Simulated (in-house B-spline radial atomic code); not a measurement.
System: the neutral lawrencium atom, configuration [Rn] 5f14 7s2 7p1 (high spin). It is put inside a hard spherical wall of varying radius. Level of theory: scalar-relativistic (spin-free one-electron X2C) Hartree-Fock, spin-polarised, average of configuration, Fermi nucleus, hard spherical wall, basis-set limit. Computed with an in-house B-spline radial code. Wanted, and plotted below: the energy of other fillings against the starting one at the same radius, on a scale that is linear within ±10 eV and logarithmic beyond.

Against 5f14 7s2 7p1: 5f14 7s1 7p1 7d1 lies 9.05 eV above it at 8.82 bohr and never crosses it, ending at 247.5 eV at 1.41 bohr; 4f14 5d9 5f14 6s2 6p6 6f1 7s2 7p1 lies 179.6 eV above it at 8.82 bohr and never crosses it, ending at 467.0 eV at 1.41 bohr. At the tightest wall the lowest of the fillings run is 5f14 7s2 7p1; others weren't tried.

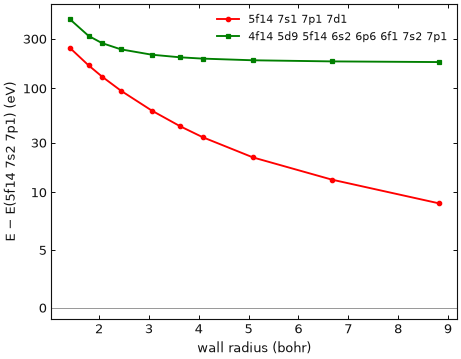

Timing: 30 timed runs behind this took 0.19 to 0.31 s of wall time each (median 0.26 s), on one thread (processor not recorded).
